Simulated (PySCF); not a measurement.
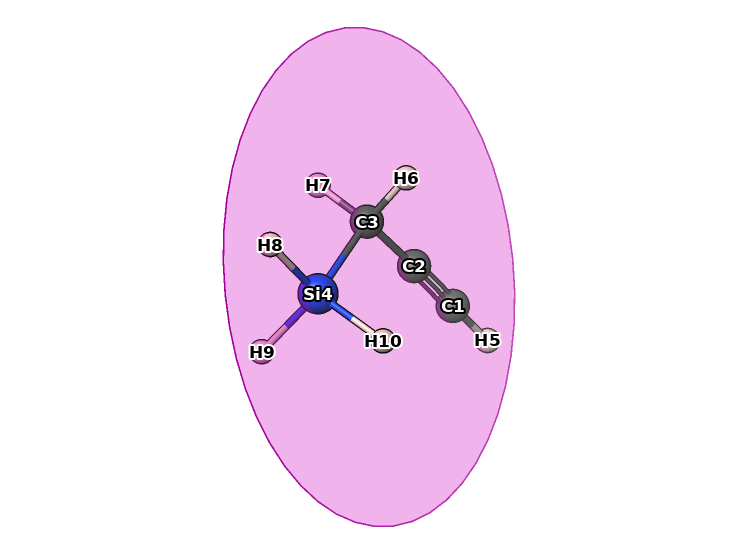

A disc through the centre of mass is drawn in. Depth is shown by fading: the farther an atom, the more it takes the colour of the background. The computed structure is the end point of a PBE0-D3(BJ)/def2-SVP optimisation. No frequency run is at hand to confirm it as a minimum.

Is the plane of the disc a mirror plane of the structure?

Answer. Yes. The reflection leaves C1, C2, C3, Si4, H5, H8 in place and moves H6 ↔ H7; H9 ↔ H10. The point group is Cs.

Time and hardware: the PBE0-D3(BJ)/def2-SVP geometry optimisation behind this (10 atoms in its input) took 12 s of wall time on one thread of Intel Xeon 6975P-C, with a peak memory of 0.38 GiB. The host was shared with other jobs.
